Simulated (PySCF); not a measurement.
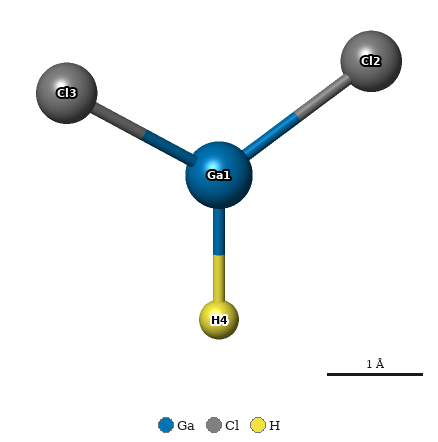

Fig. 1: The structure as given in the input (ball-and-stick view, seen at a tilt; atoms are numbered from 1 in the order of the input). Sticks mark near contacts. Bond lengths as drawn: Cl–Ga 2.08 Å and Ga–H 1.55 Å.

**Molecular dynamics, with input and output: GaHCl2 (part 1 of 3)**

System: GaHCl2, SMILES [H][Ga]([Cl])[Cl].
Method: HF/6-311G**, RHF (PySCF 2.14.0).

The geometry comes from this level: GFN2-xTB. Figures and captions count atoms from 1; the log counts them from 0 in places.

The input (run.py):
```python
# GaCl2H
import numpy
from pyscf import gto, scf
from pyscf import md

mol = gto.Mole()
mol.atom = 'start.xyz'
mol.max_memory = 1860
mol.basis = '6-311g**'
mol.charge = 0
mol.spin = 0
mol.verbose = 3
mol.build()

myscf = scf.RHF(mol)
veloc = md.distributions.MaxwellBoltzmannVelocity(mol, T=200, rng=numpy.random.default_rng(496))
frames = []
dyn = md.integrators.VelocityVerlet(myscf.nuc_grad_method().as_scanner(), dt=20.7, steps=25, veloc=veloc, incore_anyway=True, frames=frames)
dyn.run()
print('time (au)  E_pot  E_kin  E_tot')
for f in frames:
    print('%8.1f %15.8f %12.8f %15.8f' % (f.time, f.epot, f.ekin, f.etot))
```

File start.xyz:
```
4

Ga    -0.070720    -0.118540     0.000180
Cl     2.011380    -0.134800     0.013380
Cl    -1.074260     1.705800    -0.015650
H     -0.866410    -1.452460     0.002100
```

Command:
```bash
OMP_NUM_THREADS=1 python run.py
```

What the program printed:
```
BOMD Time 0.00
converged SCF energy = -2842.9150791697
--------------- RHF_Scanner gradients ---------------
         x                y                z
0 Ga     0.0142940930     0.0239660062    -0.0000341091
1 Cl    -0.0227032487    -0.0015524852    -0.0001351374
2 Cl     0.0094214859    -0.0207155688     0.0001670979
3 H    -0.0010123303    -0.0016979522     0.0000021486
----------------------------------------------
----------- VelocityVerlet final geometry -----------
         x                y                z
0 Ga    -0.1336414315    -0.2240081348     0.0003401507
1 Cl     3.8009573324    -0.2547350816     0.0252845355
2 Cl    -2.0300571866     3.2234948233    -0.0295742138
3 H    -1.6372776116    -2.7447516069     0.0039684249
----------------------------------------------
------------ VelocityVerlet final velocity -----------
         x                y                z
0 Ga    -0.0000440142    -0.0000672728     0.0000425146
1 Cl    -0.0000582320    -0.0001294453     0.0001043020
2 Cl    -0.0000469278    -0.0001181472     0.0000698713
3 H     0.0001278880    -0.0004084568    -0.0003896302
----------------------------------------------
Ekin =   0.0024868360226
Epot = -2842.9150791697020
Etot = -2842.9125923336796

BOMD Time 20.70

WARN: Mole.unit (angstrom) is changed to B

converged SCF energy = -2842.91504424161
--------------- RHF_Scanner gradients ---------------
         x                y                z
0 Ga     0.0145327115     0.0246945579     0.0001298201
1 Cl    -0.0227868891    -0.0015877668    -0.0001870930
2 Cl     0.0095060636    -0.0207893245     0.0001204944
3 H    -0.0012518860    -0.0023174667    -0.0000632216
----------------------------------------------
----------- VelocityVerlet final geometry -----------
         x                y                z
0 Ga    -0.1345768991    -0.2254415488     0.0012202617
1 Cl     3.7998282366    -0.2574093821     0.0274440413
2 Cl    -2.0310602568     3.2211188024    -0.0281284399
3 H    -1.6345122732    -2.7530086518    -0.0040971712
----------------------------------------------
------------ VelocityVerlet final velocity -----------
         x                y                z
0 Ga    -0.0000463888    -0.0000712813     0.0000425067
1 Cl    -0.0000508458    -0.0001289355     0.0001043543
2 Cl    -0.0000500010    -0.0001114081     0.0000698246
3 H     0.0001406440    -0.0003858351    -0.0003892861
----------------------------------------------
Ekin =   0.0024520171454
Epot = -2842.9150442416085
Etot = -2842.9125922244630

BOMD Time 41.40
converged SCF energy = -2842.91501723111
--------------- RHF_Scanner gradients ---------------
         x                y                z
0 Ga     0.0146888184     0.0252888857     0.0002964007
1 Cl    -0.0228258546    -0.0016244355    -0.0002385908
2 Cl     0.0095682010    -0.0208253452     0.0000739893
3 H    -0.0014311649    -0.0028391050    -0.0001317992
----------------------------------------------
----------- VelocityVerlet final geometry -----------
         x                y                z
0 Ga    -0.1355619285    -0.2269591802     0.0020999300
1 Cl     3.7988523145    -0.2600730097     0.0296048047
2 Cl    -2.0321272270     3.2188825275    -0.0266834759
3 H    -1.6314549501    -2.7607251803    -0.0121480217
----------------------------------------------
------------ VelocityVerlet final velocity -----------
         x                y                z
0 Ga    -0.0000487960    -0.0000753987     0.0000424716
1 Cl    -0.0000434398    -0.0001284139     0.0001044234
2 Cl    -0.0000530980    -0.0001046512     0.0000697930
3 H     0.0001557596    -0.0003567844    -0.0003881875
----------------------------------------------
Ekin =   0.0024251112918
Epot = -2842.9150172311074
Etot = -2842.9125921198156

BOMD Time 62.10
converged SCF energy = -2842.91499985883
--------------- RHF_Scanner gradients ---------------
         x                y                z
0 Ga     0.0147545664     0.0257330551     0.0004638413
1 Cl    -0.0228201975    -0.0016626646    -0.0002897655
2 Cl     0.0096075552    -0.0208240956     0.0000274524
3 H    -0.0015419241    -0.0032462948    -0.0002015282
----------------------------------------------
----------- VelocityVerlet final geometry -----------
         x                y                z
0 Ga    -0.1365970520    -0.2285630557     0.0029785874
1 Cl     3.7980298281    -0.2627257178     0.0317671719
2 Cl    -2.0332585146     3.2167862408    -0.0252390093
3 H    -1.6280638279    -2.7677795274    -0.0201681319
----------------------------------------------
------------ VelocityVerlet final velocity -----------
         x                y                z
0 Ga    -0.0000512214    -0.0000796017     0.0000424090
1 Cl    -0.0000360284    -0.0001278802     0.0001045092
2 Cl    -0.0000562115    -0.0000978887     0.0000697765
3 H     0.0001725091    -0.0003225010    -0.0003863096
----------------------------------------------
Ekin =   0.0024078247389
Epot = -2842.9149998588305
Etot = -2842.9125920340916

BOMD Time 82.80
converged SCF energy = -2842.9149935708
--------------- RHF_Scanner gradients ---------------
         x                y                z
0 Ga     0.0147246321     0.0260149673     0.0006308923
1 Cl    -0.0227703703    -0.0017026182    -0.0003404028
2 Cl     0.0096238589    -0.0207858077    -0.0000189504
3 H    -0.0015781207    -0.0035265414    -0.0002715391
----------------------------------------------
----------- VelocityVerlet final geometry -----------
         x                y                z
0 Ga    -0.1376824938    -0.2302546903     0.0038556630
1 Cl     3.7973607392    -0.2653672494     0.0339314870
2 Cl    -2.0344543844     3.2148299339    -0.0237947272
3 H    -1.6243130735    -2.7740767219    -0.0281412384
----------------------------------------------
------------ VelocityVerlet final velocity -----------
         x                y                z
0 Ga    -0.0000536498    -0.0000838645     0.0000423188
1 Cl    -0.0000286260    -0.0001273338     0.0001046116
2 Cl    -0.0000593341    -0.0000911326     0.0000697752
3 H     0.0001900865    -0.0002843448    -0.0003836445
----------------------------------------------
Ekin =   0.0024015933403
Epot = -2842.9149935708028
Etot = -2842.9125919774624

BOMD Time 103.50
converged SCF energy = -2842.91499933517
--------------- RHF_Scanner gradients ---------------
         x                y                z
0 Ga     0.0145962838     0.0261268690     0.0007959442
1 Cl    -0.0226767527    -0.0017443277    -0.0003904139
2 Cl     0.0096169651    -0.0207107976    -0.0000651653
3 H    -0.0015364962    -0.0036717437    -0.0003403650
----------------------------------------------
----------- VelocityVerlet final geometry -----------
         x                y                z
0 Ga    -0.1388181520    -0.2320350452     0.0047305870
1 Cl     3.7968447131    -0.2679973360     0.0360980902
2 Cl    -2.0357149458     3.2130133495    -0.0223503177
3 H    -1.6201942447    -2.7795514003    -0.0360510123
----------------------------------------------
------------ VelocityVerlet final velocity -----------
         x                y                z
0 Ga    -0.0000560651    -0.0000881597     0.0000422013
1 Cl    -0.0000212468    -0.0001267741     0.0001047302
2 Cl    -0.0000624582    -0.0000843949     0.0000697888
3 H     0.0002076334    -0.0002437916    -0.0003801972
----------------------------------------------
Ekin =   0.0024073764779
Epot = -2842.9149993351693
Etot = -2842.9125919586913

BOMD Time 124.20
converged SCF energy = -2842.91501750164
--------------- RHF_Scanner gradients ---------------
         x                y                z
0 Ga     0.0143692850     0.0260650906     0.0009574162
1 Cl    -0.0225397910    -0.0017877134    -0.0004397095
2 Cl     0.0095868201    -0.0205993065    -0.0001111375
3 H    -0.0014163142    -0.0036780707    -0.0004065692
----------------------------------------------
----------- VelocityVerlet final geometry -----------
         x                y                z
0 Ga    -0.1400035887    -0.2339045021     0.0056027966
1 Cl     3.7964811203    -0.2706156973     0.0382673177
2 Cl    -2.0370401526     3.2113359832    -0.0209054702
3 H    -1.6157170498    -2.7841696960    -0.0438814009
----------------------------------------------
------------ VelocityVerlet final velocity -----------
         x                y                z
0 Ga    -0.0000584512    -0.0000924591     0.0000420569
1 Cl    -0.0000139051    -0.0001262006     0.0001048650
2 Cl    -0.0000655762    -0.0000776875     0.0000698174
3 H     0.0002242687    -0.0002023849    -0.0003759891
----------------------------------------------
Ekin =   0.0024255203709
Epot = -2842.9150175016352
Etot = -2842.9125919812641

BOMD Time 144.90
converged SCF energy = -2842.91504774243
--------------- RHF_Scanner gradients ---------------
         x                y                z
0 Ga     0.0140461148     0.0258307335     0.0011139940
1 Cl    -0.0223600106    -0.0018326774    -0.0004881695
2 Cl     0.0095334539    -0.0204515601    -0.0001567818
3 H    -0.0012195581    -0.0035464959    -0.0004690427
----------------------------------------------
----------- VelocityVerlet final geometry -----------
         x                y                z
0 Ga    -0.1412380299    -0.2358628503     0.0064717410
1 Cl     3.7962690402    -0.2732220415     0.0404395011
2 Cl    -2.0384298021     3.2097970857    -0.0194598756
3 H    -1.6109095196    -2.7879301336    -0.0516169629
----------------------------------------------
------------ VelocityVerlet final velocity -----------
         x                y                z
0 Ga    -0.0000607919    -0.0000967340     0.0000418862
1 Cl    -0.0000066149    -0.0001256128     0.0001050157
2 Cl    -0.0000686807    -0.0000710222     0.0000698609
3 H     0.0002391185    -0.0001616837    -0.0003710562
----------------------------------------------
Ekin =   0.0024556977900
Epot = -2842.9150477424255
Etot = -2842.9125920446354

BOMD Time 165.60
converged SCF energy = -2842.91508908143
--------------- RHF_Scanner gradients ---------------
         x                y                z
0 Ga     0.0136312887     0.0254289693     0.0012640556
1 Cl    -0.0221377854    -0.0018789051    -0.0005357503
2 Cl     0.0094571020    -0.0202679559    -0.0002020883
3 H    -0.0009506052    -0.0032821083    -0.0005262170
----------------------------------------------
----------- VelocityVerlet final geometry -----------
         x                y                z
0 Ga    -0.1425203734    -0.2379092907     0.0073368863
1 Cl     3.7962072643    -0.2758160664     0.0426149658
2 Cl    -2.0398835356     3.2083956638    -0.0180132271
3 H    -1.6058175445    -2.7908634008    -0.0592431273
----------------------------------------------
------------ VelocityVerlet final velocity -----------
         x                y                z
0 Ga    -0.0000630718    -0.0001009566     0.0000416903
1 Cl     0.0000006101    -0.0001250101     0.0001051819
2 Cl    -0.0000717642    -0.0000644107     0.0000699192
3 H     0.0002513446    -0.0001232133    -0.0003654492
----------------------------------------------
Ekin =   0.0024969389668
Epot = -2842.9150890814262
Etot = -2842.9125921424593

BOMD Time 186.30
converged SCF energy = -2842.91514000837
--------------- RHF_Scanner gradients ---------------
         x                y                z
0 Ga     0.0131319381     0.0248694140     0.0014065100
1 Cl    -0.0218736544    -0.0019260601    -0.0005823502
2 Cl     0.0093580312    -0.0200487277    -0.0002469879
3 H    -0.0006163150    -0.0028946262    -0.0005771720
----------------------------------------------
----------- VelocityVerlet final geometry -----------
         x                y                z
0 Ga    -0.1438492044    -0.2400424529     0.0081977207
1 Cl     3.7962942989    -0.2783974613     0.0447940320
2 Cl    -2.0414008398     3.2071304834    -0.0165652202
3 H    -1.6005038542    -2.7930311625    -0.0667465589
----------------------------------------------
------------ VelocityVerlet final velocity -----------
         x                y                z
0 Ga    -0.0000652765    -0.0001051000     0.0000414703
1 Cl     0.0000077561    -0.0001243923     0.0001053634
2 Cl    -0.0000748192    -0.0000578646     0.0000699921
3 H     0.0002601722    -0.0000884153    -0.0003592330
----------------------------------------------
Ekin =   0.0025477455859
Epot = -2842.9151400083715
Etot = -2842.9125922627854

BOMD Time 207.00
converged SCF energy = -2842.91519866435
--------------- RHF_Scanner gradients ---------------
         x                y                z
0 Ga     0.0125573318     0.0241659994     0.0015401954
1 Cl    -0.0215680553    -0.0019736401    -0.0006279904
2 Cl     0.0092366958    -0.0197942670    -0.0002915118
3 H    -0.0002259723    -0.0023980923    -0.0006206932
----------------------------------------------
----------- VelocityVerlet final geometry -----------
         x                y                z
0 Ga    -0.1452228201    -0.2422604288     0.0090537584
1 Cl     3.7965283685    -0.2809659092     0.0469770126
2 Cl    -2.0429810488     3.2060000707    -0.0151155530
3 H    -1.5950464171    -2.7945237932    -0.0741153734
----------------------------------------------
------------ VelocityVerlet final velocity -----------
         x                y                z
0 Ga    -0.0000673927    -0.0001091393     0.0000412276
1 Cl     0.0000148097    -0.0001237592     0.0001055600
2 Cl    -0.0000778383    -0.0000513954     0.0000700796
3 H     0.0002649174    -0.0000585976    -0.0003524846
----------------------------------------------
Ekin =   0.0026062754229
Epot = -2842.9151986643474
Etot = -2842.9125923889246

BOMD Time 227.70
converged SCF energy = -2842.91526307488
--------------- RHF_Scanner gradients ---------------
         x                y                z
0 Ga     0.0119192159     0.0233372169     0.0016650566
1 Cl    -0.0212216977    -0.0020212730    -0.0006723431
2 Cl     0.0090934814    -0.0195047473    -0.0003354056
3 H     0.0002090004    -0.0018111966    -0.0006573079
----------------------------------------------
----------- VelocityVerlet final geometry -----------
         x                y                z
0 Ga    -0.1466392608    -0.2445608194     0.0099045435
1 Cl     3.7969074187    -0.2835210903     0.0491642147
2 Cl    -2.0446233470     3.2050027152    -0.0136639263
3 H    -1.5895362751    -2.7954571027    -0.0813394198
----------------------------------------------
------------ VelocityVerlet final velocity -----------
         x                y                z
0 Ga    -0.0000694089    -0.0001130524     0.0000409636
1 Cl     0.0000217573    -0.0001231105     0.0001057711
2 Cl    -0.0000808146    -0.0000450145     0.0000701814
3 H     0.0002650130    -0.0000348836    -0.0003452847
----------------------------------------------
Ekin =   0.0026705700765
Epot = -2842.9152630748813
Etot = -2842.9125925048047

BOMD Time 248.40
converged SCF energy = -2842.91533140065
--------------- RHF_Scanner gradients ---------------
         x                y                z
0 Ga     0.0112309503     0.0224052771     0.0017806438
1 Cl    -0.0208350358    -0.0020683266    -0.0007153758
2 Cl     0.0089290375    -0.0191806420    -0.0003786556
3 H     0.0006750481    -0.0011563085    -0.0006866124
----------------------------------------------
----------- VelocityVerlet final geometry -----------
         x                y                z
0 Ga    -0.1480963503    -0.2469407984     0.0107496501
1 Cl     3.7974291214    -0.2860626844     0.0513559362
2 Cl    -2.0463267716     3.2041364709    -0.0122100449
3 H    -1.5840748795    -2.7959679761    -0.0884101585
----------------------------------------------
------------ VelocityVerlet final velocity -----------
         x                y                z
0 Ga    -0.0000713160    -0.0001168205     0.0000406797
1 Cl     0.0000285860    -0.0001224465     0.0001059964
2 Cl    -0.0000837408    -0.0000387332     0.0000702973
3 H     0.0002600325    -0.0000181656    -0.0003377134
----------------------------------------------
Ekin =   0.0027388028579
Epot = -2842.9153314006489
Etot = -2842.9125925977910

BOMD Time 269.10
converged SCF energy = -2842.91540216816
--------------- RHF_Scanner gradients ---------------
         x                y                z
0 Ga     0.0105077115     0.0213960377     0.0018871653
1 Cl    -0.0204086609    -0.0021141889    -0.0007569511
2 Cl     0.0087440487    -0.0188224074    -0.0004211585
3 H     0.0011569007    -0.0004594415    -0.0007090557
----------------------------------------------
```

Cost: the PySCF run behind this (4 atoms in its input) needed 2 min of wall time on one thread of Intel Xeon 6975P-C (Granite Rapids). The host was shared with other jobs, which can slow a run.
